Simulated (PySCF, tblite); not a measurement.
# C5H9B2BrSi: geometry, infrared bands and NMR shifts

Wanted: the infrared bands and NMR shifts of C5H9B2BrSi (`C#CB[Si@H](BBr)CC=C`), by calculation.

The runs use tblite 0.8.0 and PySCF 2.14.0, with density-fitted response routines of our own; the level of theory stands in each step. All values are computed, except where a source is named. Atoms are numbered from 0 throughout.

## 1. The starting structure

18 atoms, charge 0, multiplicity 1; geometry from: force field or distance geometry start.

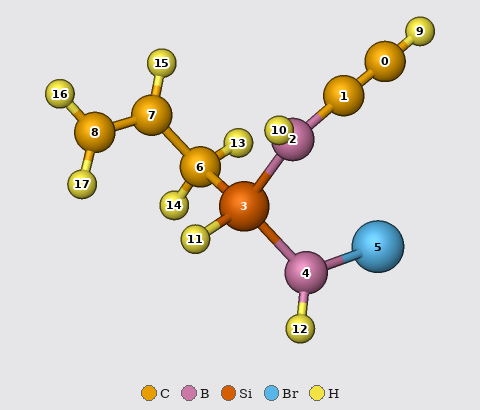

The starting geometry (carbon amber, boron pink, silicon orange, bromine blue, hydrogen yellow), atoms numbered; sticks join atoms by distance.

## 2. Optimising the geometry with GFN2-xTB

What the job is given:

```
{"job": {"kind": "relax", "xc": "GFN2-xTB", "basis": "xTB"}, "charge": 0, "multiplicity": 1}
C      3.206200     1.336500     0.392000
C      2.273200     0.657800     0.751900
B      1.115900    -0.223800     1.229200
Si    -0.059100    -1.045400    -0.092900
B      0.959200    -2.313400    -1.145000
Br     2.471600    -1.668100    -2.288100
C     -0.797600     0.259800    -1.208600
C     -1.597700     1.254800    -0.414400
C     -2.785700     0.931300     0.109900
H      4.000700     1.940300     0.072500
H      0.871400    -0.335700     2.376200
H     -1.137600    -1.776800     0.613800
H      0.659600    -3.453500    -1.145900
H      0.037800     0.783500    -1.719500
H     -1.437200    -0.218500    -1.974400
H     -1.229000     2.263100    -0.292800
H     -3.355000     1.683000     0.661900
H     -3.205500    -0.068700    -0.004100
```

Launch:

```bash
$ OMP_NUM_THREADS=1 python probes_run.py task.json out
```

One launch serves the whole session: the jobs run in the order shown.

Output:

```text
step      E/eV     max force
  0    -637.85343    1.736
  1    -638.00630    1.370
  2    -638.07088    2.907
  3    -638.10395    1.820
  4    -638.13337    0.678
  5    -638.14812    0.395
  6    -638.16608    0.469
  7    -638.17604    0.308
  8    -638.18337    0.207
  9    -638.18858    0.203
 10    -638.19211    0.172
 11    -638.19459    0.135
 12    -638.19651    0.127
 13    -638.19820    0.104
 14    -638.19962    0.106
 15    -638.20073    0.082
 16    -638.20159    0.079
 17    -638.20233    0.083
 18    -638.20312    0.089
 19    -638.20405    0.085
 20    -638.20503    0.088
 21    -638.20600    0.086
 22    -638.20706    0.107
 23    -638.20832    0.125
 24    -638.20973    0.117
 25    -638.21115    0.105
 26    -638.21258    0.088
 27    -638.21421    0.108
 28    -638.21641    0.147
 29    -638.21942    0.188
 30    -638.22282    0.216
 31    -638.22617    0.199
 32    -638.22972    0.150
 33    -638.23304    0.122
 34    -638.23448    0.245
 35    -638.23750    0.144
 36    -638.23948    0.086
 37    -638.24265    0.112
 38    -638.24378    0.099
 39    -638.24480    0.091
 40    -638.24574    0.105
 41    -638.24708    0.142
 42    -638.24887    0.162
 43    -638.25077    0.126
 44    -638.25213    0.085
 45    -638.25295    0.097
 46    -638.25379    0.115
 47    -638.25489    0.105
 48    -638.25712    0.069
 49    -638.25768    0.066
 50    -638.25843    0.071
 51    -638.25917    0.064
 52    -638.26003    0.059
 53    -638.26044    0.040
 54    -638.26062    0.037
 55    -638.26076    0.036
 56    -638.26099    0.042
 57    -638.26126    0.053
 58    -638.26146    0.039
 59    -638.26157    0.020
 60    -638.26162    0.017
 61    -638.26168    0.021
 62    -638.26176    0.031
 63    -638.26185    0.028
 64    -638.26194    0.023
 65    -638.26203    0.024
 66    -638.26211    0.020
 67    -638.26216    0.017
 68    -638.26220    0.012
 69    -638.26223    0.015
 70    -638.26226    0.015
 71    -638.26229    0.014
 72    -638.26233    0.016
 73    -638.26237    0.018
 74    -638.26242    0.015
 75    -638.26247    0.016
 76    -638.26252    0.017
 77    -638.26256    0.017
 78    -638.26260    0.014
 79    -638.26262    0.010
```

The steps of the relaxation: (not every step is listed)

| step | energy from step 0 (eV) | largest force (eV/Å) |
| --- | --- | --- |
| 0 | 0.0000 | 1.7359 |
| 1 | -0.1529 | 1.3701 |
| 2 | -0.2174 | 2.9067 |
| 3 | -0.2505 | 1.8195 |
| 4 | -0.2799 | 0.6775 |
| 5 | -0.2947 | 0.3952 |
| 6 | -0.3126 | 0.4693 |
| 7 | -0.3226 | 0.3080 |
| 8 | -0.3299 | 0.2067 |
| 14 | -0.3462 | 0.1060 |
| 20 | -0.3516 | 0.0883 |
| 26 | -0.3591 | 0.0878 |
| 32 | -0.3763 | 0.1502 |
| 38 | -0.3904 | 0.0989 |
| 44 | -0.3987 | 0.0850 |
| 50 | -0.4050 | 0.0710 |
| 56 | -0.4076 | 0.0417 |
| 62 | -0.4083 | 0.0305 |
| 68 | -0.4088 | 0.0115 |
| 74 | -0.4090 | 0.0153 |
| 75 | -0.4090 | 0.0163 |
| 76 | -0.4091 | 0.0173 |
| 77 | -0.4091 | 0.0166 |
| 78 | -0.4092 | 0.0145 |
| 79 | -0.4092 | 0.0102 |

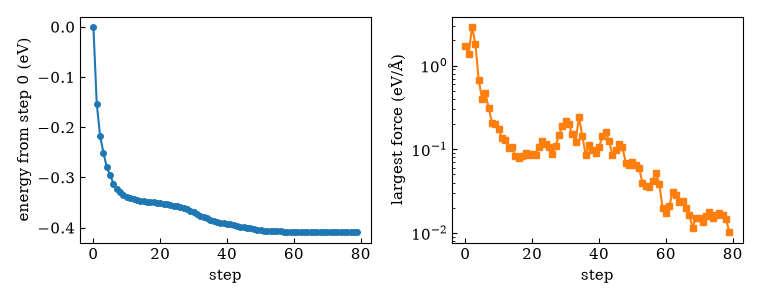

Energy and force, step by step.

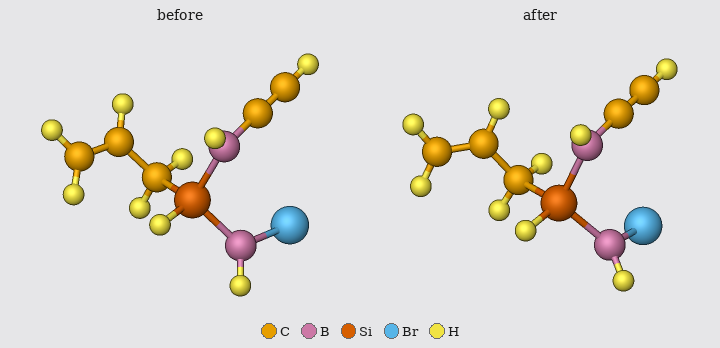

Before and after, at one scale.

Close pairs (by a distance rule), those that changed most:

```csv
bond,before (Å),after (Å),change (Å)
B4–Br5,2.003,1.869,-0.134
Si3–C6,1.869,1.942,+0.073
C1–B2,1.531,1.490,-0.041
Si3–B4,1.937,1.973,+0.036
B2–Si3,1.950,1.976,+0.026
C6–C7,1.504,1.481,-0.022
C6–H13,1.110,1.091,-0.019
C7–C8,1.338,1.322,-0.016
```

The next job starts from the end point, and lists it.

## 3. Harmonic vibrations with GFN2-xTB

What the job is given:

```
{"job": {"kind": "ir", "xc": "GFN2-xTB", "basis": "xTB"}, "charge": 0, "multiplicity": 1}
C      3.095539     1.327865     0.284307
C      2.217026     0.659591     0.778272
B      1.122729    -0.204026     1.305020
Si     0.013266    -1.182154    -0.005862
B      1.129467    -2.318962    -1.169545
Br     2.219141    -1.545828    -2.476552
C     -0.855609     0.162842    -1.105447
C     -1.569146     1.138386    -0.248925
C     -2.879941     1.182968    -0.084917
H      3.865424     1.911750    -0.131585
H      0.968059    -0.286891     2.463073
H     -1.104784    -1.948154     0.597899
H      1.232780    -3.482840    -1.052309
H     -0.088463     0.673647    -1.689568
H     -1.552485    -0.312518    -1.795986
H     -0.932895     1.829980     0.291234
H     -3.353272     1.898620     0.565499
H     -3.535596     0.502042    -0.602912
```

Output:

```text
mode    cm-1     km/mol
  1      21.1      0.05
  2      28.7      2.54
  3      44.4      1.31
  4      50.6      0.73
  5      85.9      0.56
  6      90.3      0.51
  7      95.7      1.83
  8     140.7      0.48
  9     229.1      2.67
 10     259.1      1.67
 11     271.0      9.07
 12     373.7      7.45
 13     407.2      5.60
 14     533.3     23.55
 15     547.3     23.48
 16     578.1     12.31
 17     594.0      0.35
 18     603.5     67.80
 19     629.0     27.20
 20     658.4     35.37
 21     674.9     17.25
 22     708.4     10.56
 23     725.2     12.01
 24     761.8     25.70
 25     793.7     73.77
 26     878.3     20.78
 27     913.2     18.34
 28     953.3     16.00
 29    1017.7      6.18
 30    1049.7    135.64
 31    1059.9      5.99
 32    1079.3     23.29
 33    1172.6     35.43
 34    1201.5      2.43
 35    1302.0      7.46
 36    1412.1      5.41
 37    1459.0      0.76
 38    1706.5     30.60
 39    2110.8    446.23
 40    2162.9     21.21
 41    2615.8     94.36
 42    2633.6    110.43
 43    2967.1     40.53
 44    2984.4     17.14
 45    3034.1     41.45
 46    3097.1     22.94
 47    3122.4     51.89
 48    3362.9      1.18
```

Which atoms move in the most intense modes:

```
cm⁻¹  km/mol                                 atoms
 604    67.8  H10 21 %, B2 20 %, H11 19 %, H9 11 %
 794    73.8           H13 27 %, C6 25 %, H14 23 %
1050   135.6                     H12 66 %, B4 17 %
2111   446.2                              H11 97 %
2616    94.4                              H12 92 %
2634   110.4                              H10 92 %
3034    41.5                              H15 91 %
3122    51.9                    H16 64 %, H17 26 %
```

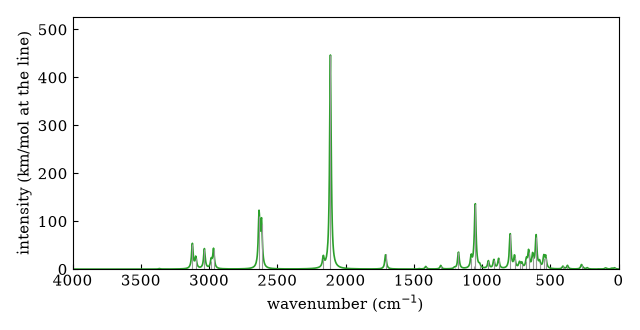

The infrared spectrum from these modes, unscaled. Lines are broadened to a width of 14 cm⁻¹ (Lorentzian).

## 4. Shielding tensors: PBE0/pcSseg-1

The job, as its differences from that of step 3:

```diff
@@ -1,2 +1,2 @@
-{"job": {"kind": "ir", "xc": "GFN2-xTB", "basis": "xTB"}, "charge": 0, "multiplicity": 1}
+{"job": {"kind": "nmr", "xc": "PBE0", "basis": "pcSseg-1"}, "charge": 0, "multiplicity": 1}
 C      3.095539     1.327865     0.284307
```

With the program's defaults for keys left out, this is: GIAO PBE0/pcSseg-1 NMR shielding, non-relativistic, gas phase.

Output:

```text
coarse grid: 72256 points
cycle   1  E = -3108.0913838458  dE = -2.923e-01  |g| = 8.122e-01  |ddm| = 3.984e+00
cycle   2  E = -3108.0754059586  dE =  1.598e-02  |g| = 6.221e-01  |ddm| = 9.785e-01
cycle   3  E = -3108.1359273447  dE = -6.052e-02  |g| = 2.699e-01  |ddm| = 6.905e-01
cycle   4  E = -3108.1515849239  dE = -1.566e-02  |g| = 1.144e-01  |ddm| = 2.392e-01
cycle   5  E = -3108.1549020186  dE = -3.317e-03  |g| = 1.873e-02  |ddm| = 9.940e-02
cycle   6  E = -3108.1549927331  dE = -9.071e-05  |g| = 4.927e-03  |ddm| = 2.153e-02
cycle   7  E = -3108.1549983628  dE = -5.630e-06  |g| = 1.284e-03  |ddm| = 6.563e-03
final grid: 151808 points
cycle   8  E = -3108.1550021730  dE =  5.491e-07  |g| = 2.024e-03  |ddm| = 4.398e-03
cycle   9  E = -3108.1550001855  dE =  1.988e-06  |g| = 3.386e-03  |ddm| = 5.285e-03
cycle  10  E = -3108.1550032978  dE = -3.112e-06  |g| = 4.160e-04  |ddm| = 3.211e-03
cycle  11  E = -3108.1550033420  dE = -4.419e-08  |g| = 7.575e-05  |ddm| = 3.514e-04
cycle  12  E = -3108.1550033435  dE = -1.507e-09  |g| = 2.211e-05  |ddm| = 8.059e-05
cycle  13  E = -3108.1550033436  dE = -1.314e-10  |g| = 5.813e-06  |ddm| = 2.110e-05
converged SCF energy = -3108.1550033436

GIAO shielding tensors (ppm)
atom      isotropic    diamagn.    paramagn.     s11        s22        s33       span
  0 C        8.349     261.942    -253.592    -11.494     12.305     24.237     35.731
  1 C       85.385     256.425    -171.040    -20.530    -17.939    294.625    315.155
  2 B        3.939     197.290    -193.351   -128.328     -1.829    141.975    270.303
  3 Si     397.895     881.742    -483.847    374.874    377.745    441.065     66.191
  4 B       -5.055     195.498    -200.553   -113.567    -22.810    121.212    234.779
  5 Br    1734.187    3125.455   -1391.268    868.991   1330.609   3002.962   2133.970
  6 C      155.984     253.015     -97.031    138.060    153.533    176.358     38.298
  7 C       39.827     257.035    -217.209    -82.711     43.989    158.201    240.912
  8 C       68.691     252.525    -183.834    -43.336     92.714    156.695    200.031
  9 H       23.775      33.623      -9.848     20.479     24.189     26.657      6.178
 10 H       22.556      28.959      -6.403     14.529     26.098     27.042     12.512
 11 H       27.291      30.128      -2.837     24.096     25.839     31.939      7.843
 12 H       22.194      28.422      -6.228     17.069     23.332     26.182      9.113
 13 H       28.972      32.649      -3.677     25.207     28.026     33.683      8.477
 14 H       29.730      32.381      -2.651     26.087     29.369     33.734      7.647
 15 H       25.778      33.091      -7.314     22.844     24.134     30.355      7.512
 16 H       26.728      29.215      -2.487     23.398     25.649     31.137      7.739
 17 H       26.428      30.866      -4.438     22.643     25.823     30.819      8.175
```

Wall time 2.2 min (1 thread of Arm Neoverse V1, shared host); peak memory 1 GiB.

The references, computed at this level on geometries of the same kind, shield at (ppm): 1H TMS 31.72, 13C TMS 186.9, 29Si TMS 349.2, 11B BF3·OEt2 100.1, 79Br HBr 2622. Their shielding less the atom's gives the shift. The references are single molecules in the gas phase.

| atoms | environment | σ (ppm) | δ (ppm) | δ scaled to CDCl3 |
| --- | --- | --- | --- | --- |
| C0 | terminal alkyne carbon | 8.3 | 178.6 | 172.4 |
| C7 | alkene CH | 39.8 | 147.1 | 141.7 |
| C8 | terminal =CH2 carbon | 68.7 | 118.2 | 113.5 |
| C1 | alkyne carbon | 85.4 | 101.5 | 97.2 |
| C6 | allylic sp3 CH2 bonded to Si | 156.0 | 30.9 | 28.3 |
| H12 | hydrogen on a boron bonded to Br, Si | 22.19 | 9.52 | – |
| H10 | hydrogen on a boron bonded to C, Si | 22.56 | 9.16 | – |
| H9 | hydrogen on a terminal alkyne carbon | 23.77 | 7.94 | 7.59 |
| H15 | hydrogen on an alkene CH | 25.78 | 5.94 | 5.70 |
| H17 | hydrogen on a terminal =CH2 carbon | 26.43 | 5.29 | 5.09 |
| H16 | hydrogen on a terminal =CH2 carbon | 26.73 | 4.99 | 4.81 |
| H11 | hydrogen on a silicon bonded to C, 2 B | 27.29 | 4.43 | – |
| H13 | hydrogen on an allylic sp3 CH2 bonded to Si | 28.97 | 2.74 | 2.69 |
| H14 | hydrogen on an allylic sp3 CH2 bonded to Si | 29.73 | 1.99 | 1.98 |
| B4 | boron bonded to Br, Si, H | -5.1 | 105.1 | – |
| B2 | boron bonded to C, Si, H | 3.9 | 96.1 | – |
| Si3 | silicon bonded to C, 2 B, H | 397.9 | -48.7 | – |
| Br5 | bromine bonded to B | 1734 | 888 | – |

The scaled column applies a straight-line fit of computed shieldings to shifts measured in CDCl3, with any fitted terms for Cl, Br or S neighbours (root-mean-square error 0.16 ppm for H, 1.9 ppm for C).

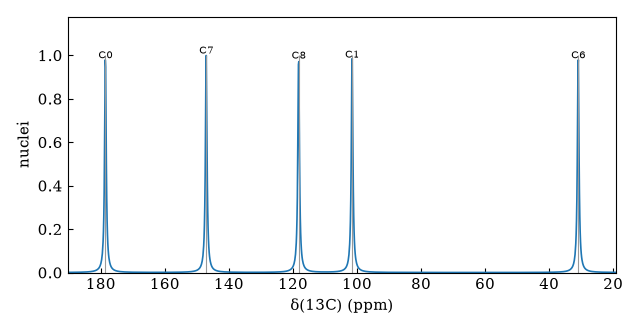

13C lines at the computed shifts, without couplings. Lines are broadened to a width of 0.59 ppm (Lorentzian).

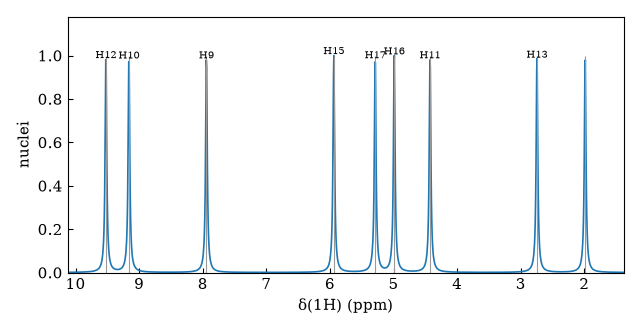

1H lines at the computed shifts, without couplings. Lines are broadened to a width of 0.03 ppm (Lorentzian).

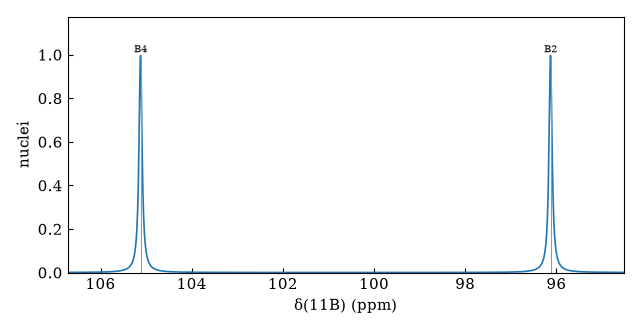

11B lines at the computed shifts, without couplings. Lines are broadened to a width of 0.08 ppm (Lorentzian).

The run also stored atomic charges by several schemes (e):

| atoms | Mulliken | IAO | Hirshfeld | ESP fit |
| --- | --- | --- | --- | --- |
| C0 | -0.21 | -0.16 | -0.05 | -0.32 |
| C1 | -0.02 | -0.12 | -0.11 | -0.13 |
| B2 | 0.04 | -0.12 | 0.09 | 0.23 |
| Si3 | 0.41 | 0.60 | 0.21 | 0.29 |
| B4 | -0.01 | -0.23 | 0.05 | 0.05 |
| Br5 | -0.17 | 0.05 | 0.00 | -0.07 |
| C6 | -0.45 | -0.49 | -0.15 | -0.17 |
| C7 | -0.26 | -0.12 | -0.04 | -0.03 |
| C8 | -0.15 | -0.34 | -0.11 | -0.58 |

IAO charges:

C0 -0.16; C1 -0.12; B2 -0.12; Si3 0.60; B4 -0.23; Br5 0.05; C6 -0.49; C7 -0.12; C8 -0.34; H9 0.21; H10 0.05; H11 -0.11; H12 0.04; H13 0.16; H14 0.15; H15 0.14; H16 0.15; H17 0.14

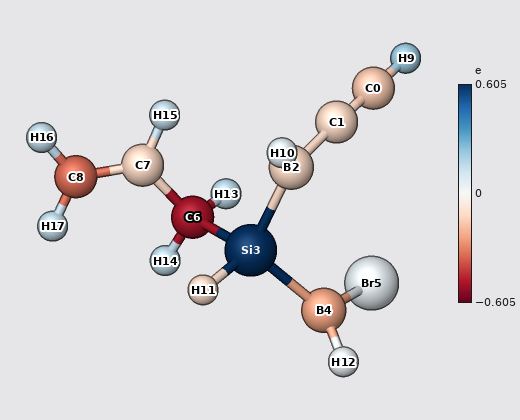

IAO charges, as colours on the atoms.

Mayer bond orders: C0–C1 2.42, C1–B2 1.10, B2–Si3 0.92, Si3–B4 0.92, B4–Br5 1.20, Si3–C6 0.88, C6–C7 1.06, C7–C8 1.97.

The fields below are evaluated on a grid from the run's orbitals.

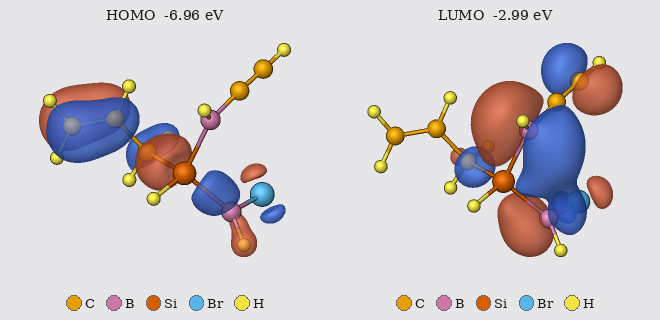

PBE0/pcSseg-1 orbitals near the gap, drawn at the value that encloses 70 % of each; the two colours are the two signs.

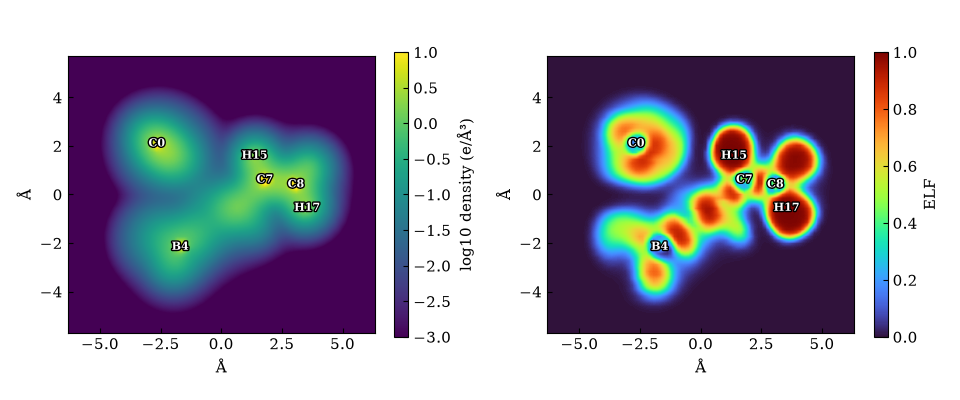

Density (left) and ELF (right) in a plane through or near 6 of the atoms.

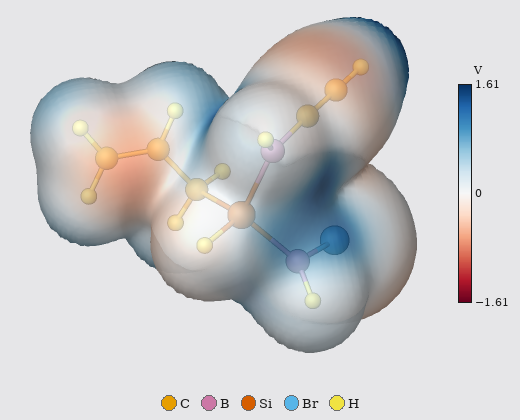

The potential that a unit positive charge feels on the 0.002 e/bohr³ surface, from -0.68 V near C8 to 1.61 V near H9.

## 5. What came out

| quantity | value |
| --- | --- |
| strongest single infrared mode (GFN2-xTB) | 2111 cm⁻¹, 446 km/mol |
| zero-point energy (GFN2-xTB) | 76.1 kcal/mol |
| 13C shifts against TMS (PBE0/pcSseg-1) | 178.6, 147.1, 118.2, 101.5, 30.9 ppm |
| 1H shifts against TMS (PBE0/pcSseg-1) | 9.52, 9.16, 7.94, 5.94, 5.29, 4.99, 4.43, 2.74, 1.99 ppm |
| 11B shifts against BF3·OEt2 (PBE0/pcSseg-1) | 105.1, 96.1 ppm |
| 29Si shifts against TMS (PBE0/pcSseg-1) | -48.7 ppm |
| 79Br shifts against HBr (PBE0/pcSseg-1) | 888 ppm |
| surface potential, least and greatest | -0.68 V and 1.61 V |

In words: The optimisation took 79 steps and gained 0.409 eV; among the close pairs (by a distance rule), B4–Br5 changed most, from 2.003 to 1.869 Å. No mode is imaginary among the 48: a minimum at this level. The strongest single mode, at 2111 cm⁻¹, moves mainly H11. GFN2-xTB is a fitted tight-binding method: band positions and strengths are rough. Its intensities can rank the bands wrongly. At PBE0/pcSseg-1: Shielding is most anisotropic at Br5 (span 2134 ppm, paramagnetic term -1391 ppm). At PBE0/pcSseg-1, counted by nearest atom on the grid, the HOMO lies on C8 32 %; C7 21 %, the LUMO on B2 35 %; C0 15 %. Spin-orbit coupling is left out, which matters for shieldings and couplings at and beside the heavy atoms.
